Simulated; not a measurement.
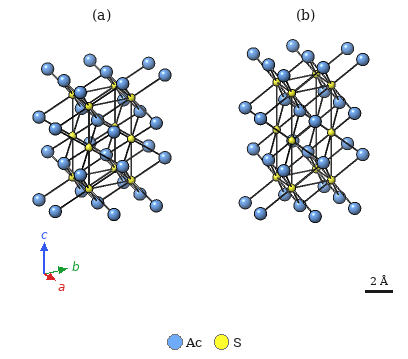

The structure of solid AcS (built on the antiNiAs type) (coarse preliminary run) before (left) and after (right) a relaxation, at one scale.

The picture is a ball-and-stick view of the cell of the calculation, seen slightly off an axis.

The calculation used DFT PBEsol, scalar-relativistic, plane waves, PAW. Set-up: plane-wave cutoff 600 eV; k-point mesh 6 × 6 × 4; occupations gaussian; smearing width 0.05 eV; no spin polarisation; cell relaxed at fixed volume; force threshold 0.04 eV/Å; at most 40 steps.

Q: Summarise the run.

A: Over 3 accepted moves (4 points after the start) the energy falls by 169 meV per atom. All forces vanish by symmetry, so only the cell relaxes. The pressure goes from −4.09 to −4.82 GPa. At 1 point the geometry stayed and the basis and grid were re-selected for the new cell (energy shift of 0.1 meV per atom at most each time). The atoms keep their places relative to the cell (all moves are under 0.005 Å). The drawn cell changes at constant volume: a = b 4.614 → 4.304 Å (−6.7 %), c 6.431 → 7.393 Å (+15.0 %). Among the contacts that change: Ac–S 3.112 → 3.097 Å. Bond angles that change, for instance: S–Ac–S 62.2° → 73.3°, Ac–S–Ac 95.7° → 88.0°, S–Ac–S 95.7° → 88.0°. The space group stays P6_3/mmc (No. 194).

Cost: the PBEsol fixed-volume relaxation behind this (4 atoms in its input) took 9.8 s (wall time) on 4 threads (processor not recorded). The program was a development build.
